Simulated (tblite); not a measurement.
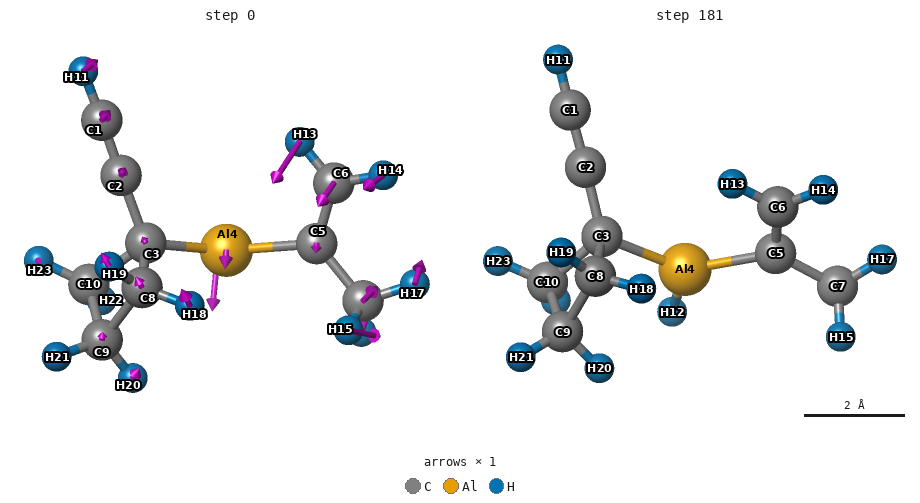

The structure of C9H13Al before (left) and after (right) a relaxation, at one scale. The purple arrows give the displacements, at their true length.

Style: ball-and-stick. Shown face on.

The calculation used tblite, GFN2-xTB geometry optimisation, gas phase. 

Summarise the run.

The largest move after the best rigid fit is that of an H atom, 1.42 Å. Largest moves by element: H 1.42 Å, C 0.83 Å, Al 0.41 Å. Some distances before and after: Al–C 1.968 → 2.029 Å, C–C 1.507 → 1.557 Å, Al–H 1.591 → 1.555 Å, C–C 1.468 → 1.436 Å. Among the angles between lasting bonds that change: Al–C–C 116.5° → 107.1°, Al–C–C 111.4° → 102.3°, H–C–H 117.4° → 109.2°. Among other motions, torsion angles change about Al–C by about 65°, Al–C by about 20°. The energy falls by 59.5 kJ/mol in 181 geometry steps.

The GFN2-xTB geometry optimisation behind this (23 atoms in its input) took 2 s of wall time on one thread of Arm Neoverse V1, with a peak memory of 0.18 GiB. The host was shared with other jobs.
